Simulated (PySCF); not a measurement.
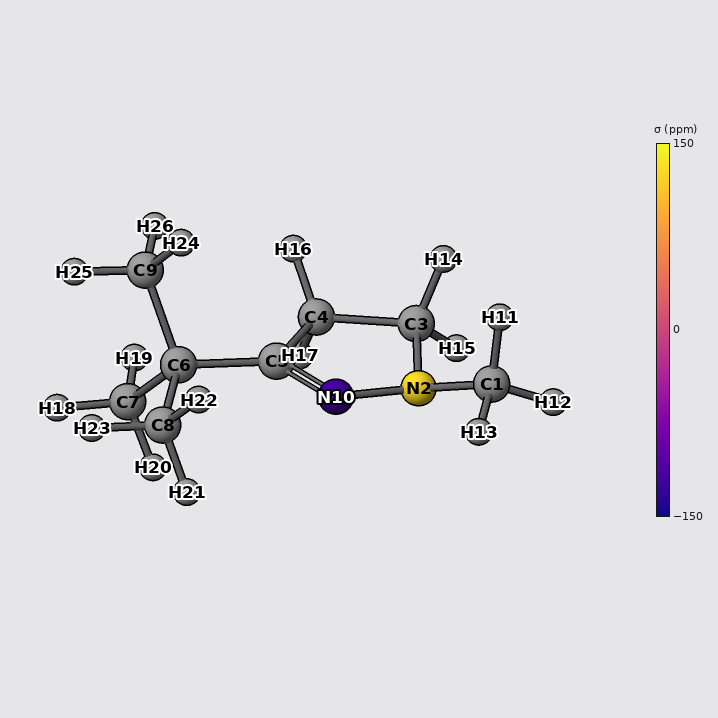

Atoms are coloured by their isotropic NMR shieldings (N only, the others grey). The computed structure is the end point of a GFN2-xTB optimisation. No frequency run is at hand to confirm it as a minimum. Properties computed with GIAO PBE0/pcSseg-1 NMR shielding, non-relativistic, gas phase (PySCF 2.14.0).

List the isotropic NMR shieldings of the N atoms.

```csv
atom,σ (ppm)
N2,128.9
N10,−115.1
```

Run time: the PBE0/pcSseg-1 NMR shielding run behind this (26 atoms in its input) needed 2.8 min of wall time on one thread (processor not recorded).
